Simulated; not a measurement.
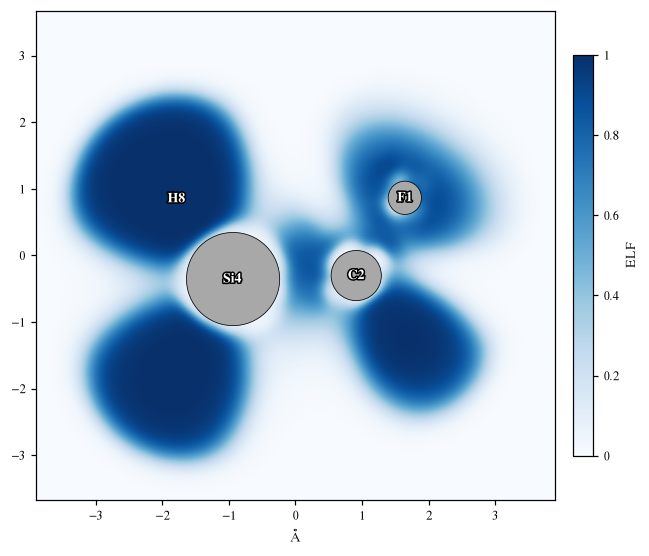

The picture shows: CH4FNSi (SMILES FC1N[SiH2]1). ELF on the plane of atoms C2, Si4 and H8. Grey discs cover the atomic cores.

Geometry: PBE0-D4/def2-TZVP.

Computed with RKS PBE0-D4/def2-TZVPP.

```
atom    x (Å)    y (Å)    z (Å)
   F  -2.0430  -0.1002  -0.0042
   C  -0.7720   0.4336  -0.0642
   N   0.1110  -0.0077   0.9591
  Si   0.7260  -0.5428  -0.5386
   H  -0.8675   1.5055  -0.2413
   H   0.3373   0.5184   1.7862
   H   1.8907   0.1343  -1.1592
   H   0.7099  -1.9984  -0.7936
```

Read the bonding off the picture.

The section cuts through F, C, Si and H sites. C–F (1.38 Å): the ELF peaks at about 0.85 between the atoms; a polar covalent bond. C–Si (1.85 Å): the ELF peaks at about 0.80 between the atoms, as expected for a covalent bond. Si–H (1.48 Å): the ELF climbs to about 1 towards the hydrogen, as it does in any bond to H. The ELF also peaks beside F1, away from the bonds: lone-pair regions.

Run time: the PBE0-D4/def2-TZVPP single point behind this (8 atoms in its input) took 3.7 s (wall time) on 2 threads of Arm Neoverse V1. Launch command: `dft run in.yaml --threads 2 --pin off --events-out ev --progress --plain --max-ram 4352MiB`. The host was shared, and the program was a development build.
